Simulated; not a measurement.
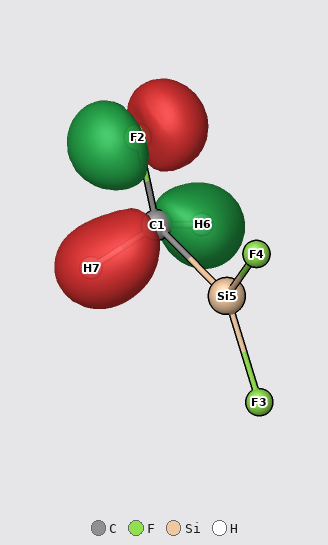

The picture shows: CH₂F₃Si (charge +1). The HOMO−1 at ±0.2 Å⁻³ᐟ² (green and red are the two phases), seen at an oblique angle.

Geometry: PBE-D3(BJ)/def2-SVP.

Method: isolated molecule in a Gaussian basis; Kohn-Sham density functional theory, functional PBE0.

```xyz
7

C    -1.1635    0.0338   -0.1576
F    -1.7428    0.8946    0.6966
F     1.5359   -0.2156   -1.5472
F     1.2516    1.9133    0.0474
Si    0.6076    0.6057   -0.5628
H    -1.6953   -0.0354   -1.1399
H    -1.0635   -0.9996    0.2603
```

### Describe this orbital and give its energy.

It lies mainly on F2 (about 55 %), C1 (about 20 %), H7 (about 10 %) and H6 (about 10 %). Its energy is −16.60 eV.

Timing: the run behind this (7 atoms in its input) took 11 s (wall time) on one thread of Intel Xeon Platinum 8259CL (Skylake/Cascade Lake). The host was shared, so the time is rough. The program was a development build.
